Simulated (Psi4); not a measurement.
CH6OSn: single-point calculation

The run: single-point calculation of CH6OSn, SMILES C[O][SnH3]. Method and program: B3LYP/def2-TZVP, RKS, core potentials def2 (Psi4 1.11).

The geometry comes from this level: PBE0-D4/def2-TZVP.

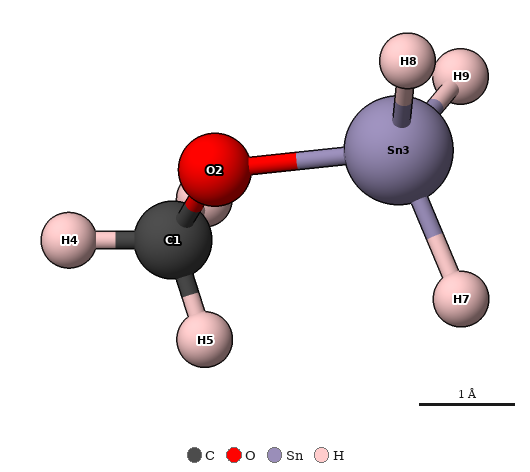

Fig. 1: The structure (ball-and-stick view, seen at an oblique angle; atoms are numbered from 1 in the order of the input). Sticks mark near contacts. Bond lengths as drawn: C–H 1.09 to 1.10 Å, C–O 1.40 Å, H–Sn 1.70 to 1.71 Å and O–Sn 1.97 Å.

Input file (calc.py):
```python
import psi4

psi4.set_memory('1600 MB')
psi4.set_num_threads(1)
psi4.set_output_file('psi4.out', False)

molecule = psi4.geometry("""
C     -0.533200     0.917600    -0.990200
O     -0.721100    -0.364900    -0.454600
Sn     0.487800    -0.993700     0.964600
H     -1.293900     1.085300    -1.758800
H      0.451500     1.037700    -1.465400
H     -0.642000     1.711200    -0.236400
H      2.074800    -0.974500     0.329600
H     -0.077200    -2.556000     1.316300
H      0.341900     0.090800     2.277900
units angstrom
symmetry c1
""")

psi4.set_options({
    'basis': 'def2-TZVP',
    'scf_type': 'df',
    'guess': 'sap',
})

e = psi4.energy("B3LYP", molecule=molecule)
print(f'total energy {e:.8f} hartree = {e * 27.211386:.5f} eV')
```

Command:
```bash
python calc.py
```

The program's output:
```
Psi4 1.11 release

   => Loading Basis Set <=

    Name: DEF2-TZVP
    Role: ORBITAL
    Keyword: BASIS

    !!!  WARNING: ECP capability is in beta. Please check occupations closely.  !!!

         ---------------------------------------------------------
                                   SCF
                              RKS Reference
                        1 Threads,   1525 MiB Core
         ---------------------------------------------------------

  ==> Geometry <==

    Molecular point group: c1
    Full point group: C1

    Geometry (in Angstrom), charge = 0, multiplicity = 1:

       Center              X                  Y                   Z               Mass
    ------------   -----------------  -----------------  -----------------  -----------------
         C           -0.802244161071     1.655365201046    -1.620109306034    12.000000000000
         O           -0.990144161071     0.372865201046    -1.084509306034    15.994914619570
         SN           0.218755838929    -0.255934798954     0.334690693966   119.902201630000
         H           -1.562944161071     1.823065201046    -2.388709306034     1.007825032230
         H            0.182455838929     1.775465201046    -2.095309306034     1.007825032230
         H           -0.911044161071     2.448965201046    -0.866309306034     1.007825032230
         H            1.805755838929    -0.236734798954    -0.300309306034     1.007825032230
         H           -0.346244161071    -1.818234798954     0.686390693966     1.007825032230
         H            0.072855838929     0.828565201046     1.647990693966     1.007825032230

  Running in c1 symmetry.

  Rotational constants: A =      0.89757  B =      0.10517  C =      0.10041 [cm^-1]
  Rotational constants: A =  26908.59070  B =   3153.05767  C =   3010.30036 [MHz]
  Nuclear repulsion =  144.575339986786787

  Charge       = 0
  Multiplicity = 1
  Electrons    = 42
  Nalpha       = 21
  Nbeta        = 21

  ==> Algorithm <==

  SCF Algorithm Type is DF.
  DIIS enabled.
  MOM disabled.
  Fractional occupation disabled.
  Guess Type is SAP.
  Energy threshold   = 1.00e-06
  Density threshold  = 1.00e-06
  Integral threshold = 1.00e-12

  ==> Primary Basis <==

  Basis Set: DEF2-TZVP
    Blend: DEF2-TZVP
    Number of shells: 62
    Number of basis functions: 148
    Number of Cartesian functions: 167
    Spherical Harmonics?: true
    Max angular momentum: 3

  Core potential: DEF2-TZVP
    Number of shells: 4
    Number of ECP primitives: 18
    Number of ECP core electrons: 28
    Max angular momentum: 3

  ==> DFT Potential <==

   => LibXC <=

    Version 7.1.2

   => Composite Functional: B3LYP <=

    B3LYP Hyb-GGA Exchange-Correlation Functional

    Deriv               =              1
    GGA                 =           TRUE
    Meta                =          FALSE

    Exchange Hybrid     =           TRUE
    MP2 Hybrid          =          FALSE

   => Exchange Functionals <=

    0.0800   Slater exchange
    0.7200         Becke 88

   => Exact (HF) Exchange <=

    0.2000               HF

   => Correlation Functionals <=

    0.1900   Vosko, Wilk & Nusair (VWN5_RPA)
    0.8100   Lee, Yang & Parr

   => LibXC Density Thresholds  <==

    XC_HYB_GGA_XC_B3LYP:  1.00E-15

   => Molecular Quadrature <=

    Radial Scheme          =       TREUTLER
    Pruning Scheme         =           NONE
    Nuclear Scheme         =       TREUTLER

    Blocking Scheme        =         OCTREE
    BS radius alpha        =              1
    Pruning alpha          =              1
    Radial Points          =             75
    Spherical Points       =            302
    Total Points           =         195489
    Total Blocks           =           1508
    Max Points             =            256
    Max Functions          =            146
    Weights Tolerance      =       1.00E-15

   => Loading Basis Set <=

    Name: (DEF2-TZVP AUX)
    Role: JKFIT
    Keyword: DF_BASIS_SCF

  ==> Integral Setup <==

  DFHelper Memory: AOs need 0.084 GiB; user supplied 0.481 GiB.
  SCF_SUBTYPE=INCORE selected. In-core MEM_DF algorithm will be used.
  Using in-core AOs.

  ==> MemDFJK: Density-Fitted J/K Matrices <==

    J tasked:                   Yes
    K tasked:                   Yes
    wK tasked:                   No
    Memory [MiB]:               492
    Algorithm:                 Core
    Schwarz Cutoff:           1E-12
    Mask sparsity (%):       1.2509
    Fitting Condition:        1E-10

   => Auxiliary Basis Set <=

  Basis Set: (DEF2-TZVP AUX)
    Blend: DEF2-UNIVERSAL-JKFIT
    Number of shells: 132
    Number of basis functions: 478
    Number of Cartesian functions: 611
    Spherical Harmonics?: true
    Max angular momentum: 5

  Cached 100.0% of DFT collocation blocks in 0.637 [GiB].

  Minimum eigenvalue in the overlap matrix is 1.4836426235E-03.
  Reciprocal condition number of the overlap matrix is 2.0664618576E-04.
    Using symmetric orthogonalization.

  ==> Pre-Iterations <==

  ==> SAP guess <==

   => Molecular Quadrature <=

    Radial Scheme          =       TREUTLER
    Pruning Scheme         =           NONE
    Nuclear Scheme         =       TREUTLER

    Blocking Scheme        =         OCTREE
    BS radius alpha        =              1
    Pruning alpha          =              1
    Radial Points          =             75
    Spherical Points       =            302
    Total Points           =         195489
    Total Blocks           =           1508
    Max Points             =            256
    Max Functions          =            146
    Weights Tolerance      =       1.00E-15

   -------------------------------------------------------
    Irrep   Nso     Nmo     Nalpha   Nbeta   Ndocc  Nsocc
   -------------------------------------------------------
     A        148     148      21      21      21       0
   -------------------------------------------------------
    Total     148     148      21      21      21       0
   -------------------------------------------------------

  ==> Iterations <==

                           Total Energy        Delta E     RMS |[F,P]|

   @DF-RKS iter   1:   117.96780964936288    1.17968e+02   3.95777e-01 ADIIS
   @DF-RKS iter   2:  -283.82896817702954   -4.01797e+02   5.51936e-02 ADIIS/DIIS
   @DF-RKS iter   3:  -199.50517546294483    8.43238e+01   8.35886e-02 ADIIS/DIIS
   @DF-RKS iter   4:  -318.81292521279852   -1.19308e+02   3.49593e-02 ADIIS/DIIS
   @DF-RKS iter   5:  -312.78234967528675    6.03058e+00   3.34189e-02 ADIIS/DIIS
   @DF-RKS iter   6:  -330.98385022052321   -1.82015e+01   6.67937e-03 ADIIS/DIIS
   @DF-RKS iter   7:  -329.39507200306110    1.58878e+00   1.32893e-02 ADIIS/DIIS
   @DF-RKS iter   8:  -331.32365933203306   -1.92859e+00   1.49021e-03 ADIIS/DIIS
   @DF-RKS iter   9:  -331.33500935510853   -1.13500e-02   7.02201e-04 ADIIS/DIIS
   @DF-RKS iter  10:  -331.33914059997483   -4.13124e-03   2.12892e-04 ADIIS/DIIS
   @DF-RKS iter  11:  -331.33954780461602   -4.07205e-04   5.68922e-05 DIIS
   @DF-RKS iter  12:  -331.33957883653346   -3.10319e-05   1.64727e-05 DIIS
   @DF-RKS iter  13:  -331.33958110852734   -2.27199e-06   1.39423e-06 DIIS
   @DF-RKS iter  14:  -331.33958113548829   -2.69609e-08   3.75769e-07 DIIS
  Energy and wave function converged.

  ==> Post-Iterations <==

   Electrons on quadrature grid:
      Ntotal   =   41.9999927926 ; deviation = -7.207e-06

    Orbital Energies [Eh]
    ---------------------

    Doubly Occupied:

       1A    -19.107217     2A    -10.208766     3A     -5.107508
       4A     -3.448950     5A     -3.447557     6A     -3.447303
       7A     -1.051709     8A     -1.033052     9A     -1.032645
      10A     -1.028675    11A     -1.028606    12A     -0.963365
      13A     -0.662965    14A     -0.530352    15A     -0.439604
      16A     -0.437458    17A     -0.420769    18A     -0.339939
      19A     -0.337901    20A     -0.289486    21A     -0.267019

    Virtual:

      22A     -0.023251    23A      0.000382    24A      0.032337
      25A      0.035113    26A      0.068524    27A      0.081581
      28A      0.089945    29A      0.103628    30A      0.118357
      31A      0.124907    32A      0.149750    33A      0.183859
      34A      0.204256    35A      0.229761    36A      0.233736
      37A      0.278957    38A      0.298680    39A      0.299632
      40A      0.344024    41A      0.347208    42A      0.371384
      43A      0.407649    44A      0.413377    45A      0.428671
      46A      0.452088    47A      0.461241    48A      0.522912
      49A      0.581637    50A      0.597089    51A      0.628057
      52A      0.628707    53A      0.654644    54A      0.658144
      55A      0.726452    56A      0.733012    57A      0.748125
      58A      0.781318    59A      0.795864    60A      0.870861
      61A      0.899650    62A      0.928272    63A      0.949326
      64A      0.994300    65A      1.016693    66A      1.042282
      67A      1.085735    68A      1.089199    69A      1.111763
      70A      1.161707    71A      1.181908    72A      1.204090
      73A      1.450625    74A      1.459559    75A      1.529944
      76A      1.544817    77A      1.588529    78A      1.628727
      79A      1.635970    80A      1.643161    81A      1.673555
      82A      1.722418    83A      1.736003    84A      1.760517
      85A      1.766979    86A      1.786620    87A      1.880326
      88A      2.003417    89A      2.021009    90A      2.051534
      91A      2.059689    92A      2.138657    93A      2.182123
      94A      2.193343    95A      2.217650    96A      2.264559
      97A      2.268935    98A      2.339575    99A      2.349645
     100A      2.383491   101A      2.396548   102A      2.416456
     103A      2.436464   104A      2.464506   105A      2.496562
     106A      2.545550   107A      2.566020   108A      2.638746
     109A      2.683791   110A      2.739384   111A      2.767859
     112A      2.805959   113A      2.885422   114A      2.920584
     115A      3.046797   116A      3.071581   117A      3.191244
     118A      3.239522   119A      3.297345   120A      3.411450
     121A      3.426758   122A      3.524573   123A      3.559919
     124A      3.618671   125A      3.679176   126A      4.140039
     127A      4.215330   128A      4.327877   129A      4.479879
     130A      5.186569   131A      5.199303   132A      5.351074
     133A      5.423554   134A      5.763605   135A      5.836899
     136A      5.942745   137A      6.471451   138A      6.547780
     139A      6.730561   140A      6.949094   141A      7.012725
     142A     22.315484   143A     36.434775   144A     36.873569
     145A     36.894610   146A     36.989330   147A     43.664776
     148A    112.891946

    Final Occupation by Irrep:
              A
    DOCC [    21 ]
    NA   [    21 ]
    NB   [    21 ]

  @DF-RKS Final Energy:  -331.33958113548829

   => Energetics <=

    Nuclear Repulsion Energy =            144.5753399867867870
    One-Electron Energy =                -822.7490076388078251
    Two-Electron Energy =                 374.7173086701636180
    DFT Exchange-Correlation Energy =     -27.8832221536308147
    Empirical Dispersion Energy =           0.0000000000000000
    VV10 Nonlocal Energy =                  0.0000000000000000
    Total Energy =                       -331.3395811354882881

Computation Completed

Properties will be evaluated at   0.000000,   0.000000,   0.000000 [a0]

Properties computed using the SCF density matrix

 Multipole Moments:

 ------------------------------------------------------------------------------------
     Multipole            Electronic (a.u.)      Nuclear  (a.u.)        Total (a.u.)
 ------------------------------------------------------------------------------------

 L = 1.  Multiply by 2.5417464519 to convert [e a0] to [Debye]
 Dipole X            :         16.8351428          -16.4050050            0.4301378
 Dipole Y            :        -22.7448668           22.8763412            0.1314745
 Dipole Z            :         27.4275426          -27.1171747            0.3103680
 Magnitude           :                                                    0.5464727

 ------------------------------------------------------------------------------------

	total time  =          9 seconds =       0.15 minutes
```

Standard output:
```
total energy -331.33958114 hartree = -9016.20924 eV
```

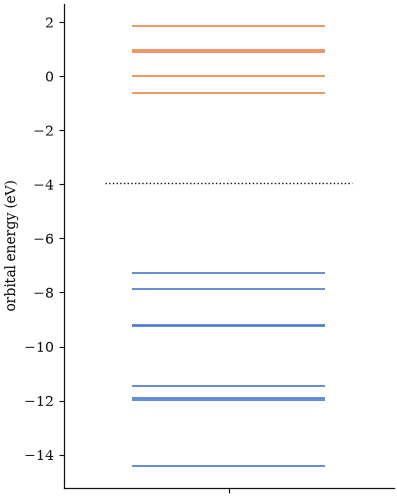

Fig. 2: Orbital energies near the frontier; the dotted line parts filled from empty levels, and levels within 0.02 eV of each other stand side by side. Highest filled −7.27 eV, lowest empty −0.63 eV, 6.64 eV apart.

Results in brief:

- outcome: converged
- total energy: −331.339581 hartree
- basis functions: 148
- HOMO: −7.27 eV
- LUMO: −0.63 eV
- dipole moment: 1.39 D
- hardware: 1 thread of INTEL XEON PLATINUM @ 2.30GHz (Emerald Rapids), 24 GiB of memory available, shared host
- wall time: 11 s
- peak memory: 0.95 GiB
